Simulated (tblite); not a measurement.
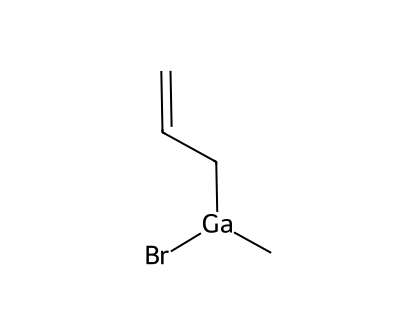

Figure made from data computed with tblite.

Skeletal drawing of a molecule.

Write the SMILES.

Answer. C=C[CH2][Ga]([CH3])[Br]

Give the formula, hydrogens included.

Answer. C4H8BrGa.

An optimisation with GFN2-xTB gave a structure of which point group?

Answer. C1. Other conformers may differ.

Timing: the GFN2-xTB harmonic vibrations run behind this (14 atoms in its input) took 0.73 s (wall time) on one thread of Arm Neoverse N1, with a peak memory of 0.18 GiB. The host was shared with other jobs.
